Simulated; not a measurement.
# A breaking trace: apex to apex contact, between Ir (111) faces with pyramids, part 4 of 7

Aim: conductance and force as the electrodes are drawn apart.

DFT PBE, plane waves, PAW; relaxation of a junction, electrodes held but for their tips (the session's first sound run).

So far, conductance of the junction (G₀): step 3 (transmission between the leads, displacement 0 Å) 1.14; step 5 (displacement 0.3 Å) 1.01.

### 7. The open system, displacement 0.6 Å

This step: DFT PBE, plane waves, PAW; transmission of a junction between electrodes.

The transmission is computed for this geometry in the same way.

input.yaml reads:

```yaml
crystal:
  lattice:
    - [8.2095097296, 0.0, 0.0]
    - [4.1047548648, 7.1096439784, 0.0]
    - [0.0, 0.0, 22.8591544189]
  atoms:
    - { symbol: Ir, position: [0.722222222, 0.722222222, -2.0e-10] }
    - { symbol: Ir, position: [0.722222222, 0.055555556, -2.0e-10] }
    - { symbol: Ir, position: [0.722222222, 0.388888889, -2.0e-10] }
    - { symbol: Ir, position: [0.055555556, 0.722222222, -2.0e-10] }
    - { symbol: Ir, position: [0.0555555557, 0.0555555557, -2.0e-10] }
    - { symbol: Ir, position: [0.0555555557, 0.3888888887, -2.0e-10] }
    - { symbol: Ir, position: [0.388888889, 0.722222222, -2.0e-10] }
    - { symbol: Ir, position: [0.3888888887, 0.0555555557, -2.0e-10] }
    - { symbol: Ir, position: [0.388888889, 0.388888889, -2.0e-10] }
    - { symbol: Ir, position: [0.8333333333, 0.8333333333, 0.0977440148] }
    - { symbol: Ir, position: [0.833333333, 0.166666667, 0.0977440148] }
    - { symbol: Ir, position: [0.833333333, 0.5, 0.0977440148] }
    - { symbol: Ir, position: [0.166666667, 0.833333333, 0.0977440148] }
    - { symbol: Ir, position: [0.1666666667, 0.1666666667, 0.0977440148] }
    - { symbol: Ir, position: [0.166666667, 0.5, 0.0977440148] }
    - { symbol: Ir, position: [0.5, 0.833333333, 0.0977440148] }
    - { symbol: Ir, position: [0.5, 0.166666667, 0.0977440148] }
    - { symbol: Ir, position: [0.5, 0.5, 0.0977440148] }
    - { symbol: Ir, position: [0.9444444443, 0.9444444443, 0.1954880303] }
    - { symbol: Ir, position: [0.944444444, 0.277777778, 0.1954880303] }
    - { symbol: Ir, position: [0.9444444443, 0.6111111113, 0.1954880303] }
    - { symbol: Ir, position: [0.277777778, 0.944444444, 0.1954880303] }
    - { symbol: Ir, position: [0.277777778, 0.277777778, 0.1954880303] }
    - { symbol: Ir, position: [0.277777778, 0.611111111, 0.1954880303] }
    - { symbol: Ir, position: [0.6111111113, 0.9444444443, 0.1954880303] }
    - { symbol: Ir, position: [0.611111111, 0.277777778, 0.1954880303] }
    - { symbol: Ir, position: [0.611111111, 0.611111111, 0.1954880303] }
    - { symbol: Ir, position: [0.3967179846, 0.3967179846, 0.2879285858] }
    - { symbol: Ir, position: [0.7065640307, 0.3967179846, 0.2879285858] }
    - { symbol: Ir, position: [0.3967179846, 0.7065640307, 0.2879285858] }
    - { symbol: Ir, position: [0.5, 0.5, 0.3789742077] }
    - { symbol: Ir, position: [0.5, 0.5, 0.523281777] }
    - { symbol: Ir, position: [0.6032820154, 0.6032820154, 0.6143273988] }
    - { symbol: Ir, position: [0.2934359693, 0.6032820154, 0.6143273988] }
    - { symbol: Ir, position: [0.6032820154, 0.2934359693, 0.6143273988] }
    - { symbol: Ir, position: [0.388888889, 0.388888889, 0.7067679543] }
    - { symbol: Ir, position: [0.388888889, 0.722222222, 0.7067679543] }
    - { symbol: Ir, position: [0.3888888887, 0.0555555557, 0.7067679543] }
    - { symbol: Ir, position: [0.722222222, 0.388888889, 0.7067679543] }
    - { symbol: Ir, position: [0.722222222, 0.722222222, 0.7067679543] }
    - { symbol: Ir, position: [0.722222222, 0.055555556, 0.7067679543] }
    - { symbol: Ir, position: [0.0555555557, 0.3888888887, 0.7067679543] }
    - { symbol: Ir, position: [0.055555556, 0.722222222, 0.7067679543] }
    - { symbol: Ir, position: [0.0555555557, 0.0555555557, 0.7067679543] }
    - { symbol: Ir, position: [0.5, 0.5, 0.8045119698] }
    - { symbol: Ir, position: [0.5, 0.833333333, 0.8045119698] }
    - { symbol: Ir, position: [0.5, 0.166666667, 0.8045119698] }
    - { symbol: Ir, position: [0.833333333, 0.5, 0.8045119698] }
    - { symbol: Ir, position: [0.8333333333, 0.8333333333, 0.8045119698] }
    - { symbol: Ir, position: [0.833333333, 0.166666667, 0.8045119698] }
    - { symbol: Ir, position: [0.166666667, 0.5, 0.8045119698] }
    - { symbol: Ir, position: [0.166666667, 0.833333333, 0.8045119698] }
    - { symbol: Ir, position: [0.1666666667, 0.1666666667, 0.8045119698] }
    - { symbol: Ir, position: [0.611111111, 0.611111111, 0.9022559848] }
    - { symbol: Ir, position: [0.6111111113, 0.9444444443, 0.9022559848] }
    - { symbol: Ir, position: [0.611111111, 0.277777778, 0.9022559848] }
    - { symbol: Ir, position: [0.9444444443, 0.6111111113, 0.9022559848] }
    - { symbol: Ir, position: [0.9444444443, 0.9444444443, 0.9022559848] }
    - { symbol: Ir, position: [0.944444444, 0.277777778, 0.9022559848] }
    - { symbol: Ir, position: [0.277777778, 0.611111111, 0.9022559848] }
    - { symbol: Ir, position: [0.277777778, 0.944444444, 0.9022559848] }
    - { symbol: Ir, position: [0.277777778, 0.277777778, 0.9022559848] }
kpoints:
  mp_grid: { grid: [4, 4, 1] }
scf:
  occupations: { method: fermi_dirac, width: 0.1 }
hamiltonian:
  xc: pbe
output:
  transmission:
    leads: [[53, 0]]
    e_range: [-0.42, 0.42]
    de: 0.035
    kmesh: [4, 4]
  write_potential: true
  write_density: true
  volumetric_format: npy
```

Launch:

```console
$ dft run input.yaml --threads 16 --pin off --max-ram 61440MiB --backend cuda --events-out ev --progress --plain --runs-dir out --max-vram 78GiB
```

Numbers of over 12 decimals in the logs are rounded to 6 here.

The program printed:

```text
[...]
Crystal: 62 atoms, lattice volume = 1334.213 Å³
Basis set: ecut = 420 eV, 26099 PW (Γ)
Bands: 633, of which v1, the nominal top of the filled ones, is band 527 counted from 1 (526 counted from 0)
Symmetry: 12 space group operations
[...]
k-points: 4 of 16
[...]
transmission: 156 of 156 steps passed
[...]
SCF converged after 11 iterations
[...]
--- Transmission ---
  basis      : 511 plane waves across, 39 finite elements along
  points     : 4, standing for a mesh of 4 x 4
  on the GPU : 4 of these points
[...]
filled         : 33.3 meV under the level at which it is neutral
    channels       : 1.325000e1 a spin
[...]
junction   : crystal 0 to crystal 0, -0.42 to 20.21 Å
    transmission   : 1.013868e0 a spin
[...]
resistance     : 7.0227e-3 Ω µm² beyond half of each lead's own
```

Run time: 72 s. Hardware: 1 × NVIDIA GB200 with 16 threads of Arm Neoverse V2, shared host; peak memory 5.8 GiB; 11 min of CPU time.

Table of transmission, one spin by energy, zero at the Fermi level:

| energy (eV) | transmission, one spin |
| --- | --- |
| -0.420 | 1.02 |
| -0.350 | 1.03 |
| -0.280 | 0.948 |
| -0.210 | 0.900 |
| -0.175 | 0.885 |
| -0.105 | 0.929 |
| -0.035 | 1.00 |
| 0.000 | 1.01 |
| 0.035 | 0.994 |
| 0.105 | 0.931 |
| 0.175 | 0.878 |
| 0.210 | 1.23 |
| 0.280 | 1.20 |
| 0.350 | 1.63 |
| 0.420 | 2.06 |

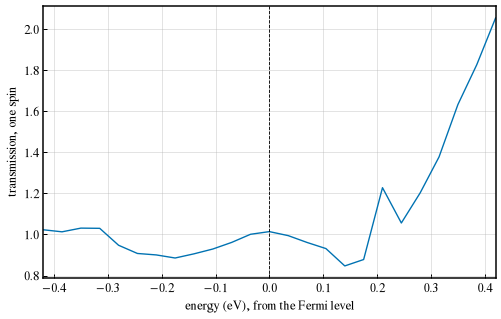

Transmission, one spin against energy.

The conductance is 0.991 G₀. The conductance is 0.98 times that of the last run that gave one. The lead's Hamiltonian steps by 32.4 meV, which the program calls too much for a lead. The largest term of the program's error estimate is 12 %, from band edges of the leads and from resonances.

### 8. Relaxing the junction, displacement 0.9 Å

This step: DFT PBE, plane waves, PAW; relaxation of a junction, electrodes held but for their tips.

The electrodes are moved to a displacement of 0.9 Å, starting from the last relaxed geometry, with the added length put in thirds behind each tip atom and into one gap between the tips; the free atoms then relax.

The cell differs from the one that the last finished run ended in (c 22.859 → 23.159 Å).

input.yaml reads:

```yaml
crystal:
  lattice:
    - [8.2095097296, 0.0, 0.0]
    - [4.1047548648, 7.1096439784, 0.0]
    - [0.0, 0.0, 23.1591544189]
  atoms:
    - { symbol: Ir, position: [0.722222222, 0.722222222, 0.0] }
    - { symbol: Ir, position: [0.722222222, 0.055555556, 0.0] }
    - { symbol: Ir, position: [0.722222222, 0.388888889, 0.0] }
    - { symbol: Ir, position: [0.055555556, 0.722222222, 0.0] }
    - { symbol: Ir, position: [0.055555556, 0.055555556, 0.0] }
    - { symbol: Ir, position: [0.055555556, 0.388888889, 0.0] }
    - { symbol: Ir, position: [0.388888889, 0.722222222, 0.0] }
    - { symbol: Ir, position: [0.388888889, 0.055555556, 0.0] }
    - { symbol: Ir, position: [0.388888889, 0.388888889, 0.0] }
    - { symbol: Ir, position: [0.833333333, 0.833333333, 0.096477854] }
    - { symbol: Ir, position: [0.833333333, 0.166666667, 0.096477854] }
    - { symbol: Ir, position: [0.833333333, 0.5, 0.096477854] }
    - { symbol: Ir, position: [0.166666667, 0.833333333, 0.096477854] }
    - { symbol: Ir, position: [0.166666667, 0.166666667, 0.096477854] }
    - { symbol: Ir, position: [0.166666667, 0.5, 0.096477854] }
    - { symbol: Ir, position: [0.5, 0.833333333, 0.096477854] }
    - { symbol: Ir, position: [0.5, 0.166666667, 0.096477854] }
    - { symbol: Ir, position: [0.5, 0.5, 0.096477854] }
    - { symbol: Ir, position: [0.944444444, 0.944444444, 0.192955709] }
    - { symbol: Ir, position: [0.944444444, 0.277777778, 0.192955709] }
    - { symbol: Ir, position: [0.944444444, 0.611111111, 0.192955709] }
    - { symbol: Ir, position: [0.277777778, 0.944444444, 0.192955709] }
    - { symbol: Ir, position: [0.277777778, 0.277777778, 0.192955709] }
    - { symbol: Ir, position: [0.277777778, 0.611111111, 0.192955709] }
    - { symbol: Ir, position: [0.611111111, 0.944444444, 0.192955709] }
    - { symbol: Ir, position: [0.611111111, 0.277777778, 0.192955709] }
    - { symbol: Ir, position: [0.611111111, 0.611111111, 0.192955709] }
    - { symbol: Ir, position: [0.396717985, 0.396717985, 0.284198805] }
    - { symbol: Ir, position: [0.706564031, 0.396717985, 0.284198805] }
    - { symbol: Ir, position: [0.396717985, 0.706564031, 0.284198805] }
    - { symbol: Ir, position: [0.5, 0.5, 0.378382983] }
    - { symbol: Ir, position: [0.5, 0.5, 0.525139162] }
    - { symbol: Ir, position: [0.603282015, 0.603282015, 0.61932334] }
    - { symbol: Ir, position: [0.293435969, 0.603282015, 0.61932334] }
    - { symbol: Ir, position: [0.603282015, 0.293435969, 0.61932334] }
    - { symbol: Ir, position: [0.388888889, 0.388888889, 0.710566436] }
    - { symbol: Ir, position: [0.388888889, 0.722222222, 0.710566436] }
    - { symbol: Ir, position: [0.388888889, 0.055555556, 0.710566436] }
    - { symbol: Ir, position: [0.722222222, 0.388888889, 0.710566436] }
    - { symbol: Ir, position: [0.722222222, 0.722222222, 0.710566436] }
    - { symbol: Ir, position: [0.722222222, 0.055555556, 0.710566436] }
    - { symbol: Ir, position: [0.055555556, 0.388888889, 0.710566436] }
    - { symbol: Ir, position: [0.055555556, 0.722222222, 0.710566436] }
    - { symbol: Ir, position: [0.055555556, 0.055555556, 0.710566436] }
    - { symbol: Ir, position: [0.5, 0.5, 0.807044291] }
    - { symbol: Ir, position: [0.5, 0.833333333, 0.807044291] }
    - { symbol: Ir, position: [0.5, 0.166666667, 0.807044291] }
    - { symbol: Ir, position: [0.833333333, 0.5, 0.807044291] }
    - { symbol: Ir, position: [0.833333333, 0.833333333, 0.807044291] }
    - { symbol: Ir, position: [0.833333333, 0.166666667, 0.807044291] }
    - { symbol: Ir, position: [0.166666667, 0.5, 0.807044291] }
    - { symbol: Ir, position: [0.166666667, 0.833333333, 0.807044291] }
    - { symbol: Ir, position: [0.166666667, 0.166666667, 0.807044291] }
    - { symbol: Ir, position: [0.611111111, 0.611111111, 0.903522145] }
    - { symbol: Ir, position: [0.611111111, 0.944444444, 0.903522145] }
    - { symbol: Ir, position: [0.611111111, 0.277777778, 0.903522145] }
    - { symbol: Ir, position: [0.944444444, 0.611111111, 0.903522145] }
    - { symbol: Ir, position: [0.944444444, 0.944444444, 0.903522145] }
    - { symbol: Ir, position: [0.944444444, 0.277777778, 0.903522145] }
    - { symbol: Ir, position: [0.277777778, 0.611111111, 0.903522145] }
    - { symbol: Ir, position: [0.277777778, 0.944444444, 0.903522145] }
    - { symbol: Ir, position: [0.277777778, 0.277777778, 0.903522145] }
kpoints:
  mp_grid: { grid: [2, 2, 1] }
scf:
  occupations: { method: fermi_dirac, width: 0.1 }
hamiltonian:
  xc: pbe
relax:
  constraints:
    - { sites: [0, 1, 2, 3, 4, 5, 6, 7, 8, 9, 10, 11, 12, 13, 14, 15, 16, 17, 18, 19, 20, 21, 22, 23, 24, 25, 26, 35, 36, 37, 38, 39, 40, 41, 42, 43, 44, 45, 46, 47, 48, 49, 50, 51, 52, 53, 54, 55, 56, 57, 58, 59, 60, 61] }
  f_tol: 0.05
  max_steps: 45
```

The program printed:

```text
[...]
Crystal: 62 atoms, lattice volume = 1351.723 Å³
Basis set: ecut = 420 eV, 26495 PW (Γ), exchange–correlation on 120×120×320 points (8 copies of the dense FFT grid, shifted against one another)
Bands: 633, of which v1, the nominal top of the filled ones, is band 527 counted from 1 (526 counted from 0)
Symmetry: 12 space group operations
[...]
k-points: 2 of 4
[...]
- { symbol: Ir, position: [0.055556, 0.722222, 0.0] }
    - { symbol: Ir, position: [0.055556, 0.055556, 0.0] }
    - { symbol: Ir, position: [0.055556, 0.388889, 0.0] }
    - { symbol: Ir, position: [0.388889, 0.722222, 0.0] }
    - { symbol: Ir, position: [0.388889, 0.055556, 0.0] }
    - { symbol: Ir, position: [0.388889, 0.388889, 0.0] }
[...]
- { symbol: Ir, position: [0.944444, 0.277778, 0.903522145] }
    - { symbol: Ir, position: [0.277778, 0.611111111, 0.903522145] }
    - { symbol: Ir, position: [0.277778, 0.944444, 0.903522145] }
    - { symbol: Ir, position: [0.277778, 0.277778, 0.903522145] }
[key lines of the parts left out:]
SCF converged after 5 iterations
```

Wall time 3.2 s (1 × NVIDIA GB200 with 16 threads); peak memory 1.5 GiB; 7.8 s of CPU time.

The steps of the relaxation:

| step | energy less that of the first step (eV) | largest force component (eV/Å) |
| --- | --- | --- |
| 1 | 0.0000 | 1.7171 |
| 2 | -0.1332 | 1.4943 |
| 3 | -0.2358 | 0.0458 |
| 4 | -0.2358 | 0.0465 |

Forces are held to the 12 operations that the run works with; a distortion that breaks them can't arise in this run.

The atoms that moved most (Å):

| atom | dx | dy | dz | length |
| --- | --- | --- | --- | --- |
| Ir31 | 0.000 | 0.000 | -0.134 | 0.134 |
| Ir32 | 0.000 | 0.000 | 0.134 | 0.134 |
| Ir33 | 0.002 | 0.001 | 0.010 | 0.010 |
| Ir28 | -0.002 | -0.001 | -0.010 | 0.010 |
| Ir34 | -0.002 | 0.001 | 0.010 | 0.010 |
| Ir35 | 0.000 | -0.002 | 0.010 | 0.010 |
| Ir30 | 0.000 | 0.002 | -0.010 | 0.010 |
| Ir29 | 0.002 | -0.001 | -0.010 | 0.010 |

The largest force component on a free atom ends at 0.047 eV/Å, under the limit of 0.05. The apex atoms end 3.67 Å apart.

### 9. Transmission between the leads, displacement 0.9 Å

This step: DFT PBE, plane waves, PAW; transmission of a junction between electrodes.

The transmission is computed for this geometry in the same way.

input.yaml reads:

```yaml
crystal:
  lattice:
    - [8.2095097296, 0.0, 0.0]
    - [4.1047548648, 7.1096439784, 0.0]
    - [0.0, 0.0, 23.1591544189]
  atoms:
    - { symbol: Ir, position: [0.722222222, 0.722222222, 0.0] }
    - { symbol: Ir, position: [0.722222222, 0.055555556, 0.0] }
    - { symbol: Ir, position: [0.722222222, 0.388888889, 0.0] }
    - { symbol: Ir, position: [0.055555556, 0.722222222, 0.0] }
    - { symbol: Ir, position: [0.0555555557, 0.0555555557, 0.0] }
    - { symbol: Ir, position: [0.0555555557, 0.3888888887, 0.0] }
    - { symbol: Ir, position: [0.388888889, 0.722222222, 0.0] }
    - { symbol: Ir, position: [0.3888888887, 0.0555555557, 0.0] }
    - { symbol: Ir, position: [0.388888889, 0.388888889, 0.0] }
    - { symbol: Ir, position: [0.8333333333, 0.8333333333, 0.096477854] }
    - { symbol: Ir, position: [0.833333333, 0.166666667, 0.096477854] }
    - { symbol: Ir, position: [0.833333333, 0.5, 0.096477854] }
    - { symbol: Ir, position: [0.166666667, 0.833333333, 0.096477854] }
    - { symbol: Ir, position: [0.1666666667, 0.1666666667, 0.096477854] }
    - { symbol: Ir, position: [0.166666667, 0.5, 0.096477854] }
    - { symbol: Ir, position: [0.5, 0.833333333, 0.096477854] }
    - { symbol: Ir, position: [0.5, 0.166666667, 0.096477854] }
    - { symbol: Ir, position: [0.5, 0.5, 0.096477854] }
    - { symbol: Ir, position: [0.9444444443, 0.9444444443, 0.192955709] }
    - { symbol: Ir, position: [0.944444444, 0.277777778, 0.192955709] }
    - { symbol: Ir, position: [0.9444444443, 0.6111111113, 0.192955709] }
    - { symbol: Ir, position: [0.277777778, 0.944444444, 0.192955709] }
    - { symbol: Ir, position: [0.277777778, 0.277777778, 0.192955709] }
    - { symbol: Ir, position: [0.277777778, 0.611111111, 0.192955709] }
    - { symbol: Ir, position: [0.6111111113, 0.9444444443, 0.192955709] }
    - { symbol: Ir, position: [0.611111111, 0.277777778, 0.192955709] }
    - { symbol: Ir, position: [0.611111111, 0.611111111, 0.192955709] }
    - { symbol: Ir, position: [0.396575916, 0.396575916, 0.2837669034] }
    - { symbol: Ir, position: [0.706848168, 0.396575916, 0.2837669034] }
    - { symbol: Ir, position: [0.396575916, 0.706848168, 0.2837669034] }
    - { symbol: Ir, position: [0.5, 0.5, 0.3726075734] }
    - { symbol: Ir, position: [0.5, 0.5, 0.5309145716] }
    - { symbol: Ir, position: [0.603424084, 0.603424084, 0.6197552416] }
    - { symbol: Ir, position: [0.293151832, 0.603424084, 0.6197552416] }
    - { symbol: Ir, position: [0.603424084, 0.293151832, 0.6197552416] }
    - { symbol: Ir, position: [0.388888889, 0.388888889, 0.710566436] }
    - { symbol: Ir, position: [0.388888889, 0.722222222, 0.710566436] }
    - { symbol: Ir, position: [0.3888888887, 0.0555555557, 0.710566436] }
    - { symbol: Ir, position: [0.722222222, 0.388888889, 0.710566436] }
    - { symbol: Ir, position: [0.722222222, 0.722222222, 0.710566436] }
    - { symbol: Ir, position: [0.722222222, 0.055555556, 0.710566436] }
    - { symbol: Ir, position: [0.0555555557, 0.3888888887, 0.710566436] }
    - { symbol: Ir, position: [0.055555556, 0.722222222, 0.710566436] }
    - { symbol: Ir, position: [0.0555555557, 0.0555555557, 0.710566436] }
    - { symbol: Ir, position: [0.5, 0.5, 0.807044291] }
    - { symbol: Ir, position: [0.5, 0.833333333, 0.807044291] }
    - { symbol: Ir, position: [0.5, 0.166666667, 0.807044291] }
    - { symbol: Ir, position: [0.833333333, 0.5, 0.807044291] }
    - { symbol: Ir, position: [0.8333333333, 0.8333333333, 0.807044291] }
    - { symbol: Ir, position: [0.833333333, 0.166666667, 0.807044291] }
    - { symbol: Ir, position: [0.166666667, 0.5, 0.807044291] }
    - { symbol: Ir, position: [0.166666667, 0.833333333, 0.807044291] }
    - { symbol: Ir, position: [0.1666666667, 0.1666666667, 0.807044291] }
    - { symbol: Ir, position: [0.611111111, 0.611111111, 0.903522145] }
    - { symbol: Ir, position: [0.6111111113, 0.9444444443, 0.903522145] }
    - { symbol: Ir, position: [0.611111111, 0.277777778, 0.903522145] }
    - { symbol: Ir, position: [0.9444444443, 0.6111111113, 0.903522145] }
    - { symbol: Ir, position: [0.9444444443, 0.9444444443, 0.903522145] }
    - { symbol: Ir, position: [0.944444444, 0.277777778, 0.903522145] }
    - { symbol: Ir, position: [0.277777778, 0.611111111, 0.903522145] }
    - { symbol: Ir, position: [0.277777778, 0.944444444, 0.903522145] }
    - { symbol: Ir, position: [0.277777778, 0.277777778, 0.903522145] }
kpoints:
  mp_grid: { grid: [4, 4, 1] }
scf:
  occupations: { method: fermi_dirac, width: 0.1 }
hamiltonian:
  xc: pbe
output:
  transmission:
    leads: [[53, 0]]
    e_range: [-0.42, 0.42]
    de: 0.035
    kmesh: [4, 4]
  write_potential: true
  write_density: true
  volumetric_format: npy
```

The program printed:

```text
[...]
Crystal: 62 atoms, lattice volume = 1351.723 Å³
Basis set: ecut = 420 eV, 26495 PW (Γ)
Bands: 633, of which v1, the nominal top of the filled ones, is band 527 counted from 1 (526 counted from 0)
Symmetry: 12 space group operations
[...]
k-points: 4 of 16
[...]
transmission: 164 of 164 steps passed
[...]
SCF converged after 11 iterations
[...]
--- Transmission ---
  basis      : 511 plane waves across, 41 finite elements along
  points     : 4, standing for a mesh of 4 x 4
  on the GPU : 4 of these points
[...]
filled         : 34.2 meV under the level at which it is neutral
    channels       : 1.325000e1 a spin
[...]
junction   : crystal 0 to crystal 0, -0.42 to 20.51 Å
    transmission   : 9.237809e-1 a spin
[...]
resistance     : 7.6788e-3 Ω µm² beyond half of each lead's own
```

The job ended after 74 s (1 × NVIDIA GB200 with 16 threads; peak memory 5.9 GiB; 11 min of CPU time).

Transmission, one spin against energy, zero at the Fermi level:

| energy (eV) | transmission, one spin |
| --- | --- |
| -0.420 | 0.659 |
| -0.350 | 0.706 |
| -0.280 | 0.886 |
| -0.210 | 0.947 |
| -0.175 | 0.946 |
| -0.105 | 0.977 |
| -0.070 | 0.984 |
| -0.035 | 0.970 |
| 0.000 | 0.924 |
| 0.035 | 0.859 |
| 0.105 | 0.820 |
| 0.175 | 0.783 |
| 0.210 | 1.04 |
| 0.280 | 0.968 |
| 0.350 | 1.17 |
| 0.420 | 1.44 |

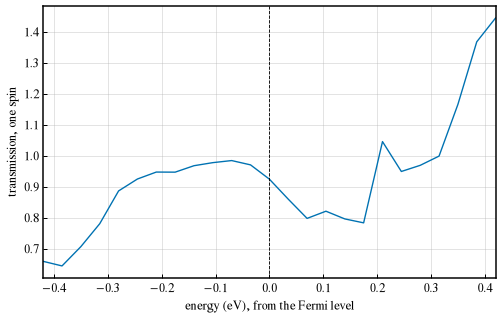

Transmission, one spin, plotted against energy.

The conductance is 0.913 G₀. The conductance is 0.92 times that of the last run that gave one. The lead's Hamiltonian steps by 37.4 meV, which the program calls too much for a lead. The largest term of the program's error estimate is 33 %, from the steps of its leads' Hamiltonians or their offsets.

(Part 4 of 7 ends here.)

[Logs are printed without paths, hosts, clocks, repeated set-up lines and the standing remarks that a program may print on its own settings, such as how far it seeks lower states.]

[Hosts, paths, dates, database ids (printed as entryN), source tags and the programs' standing remarks are cut or masked in the printed files.]
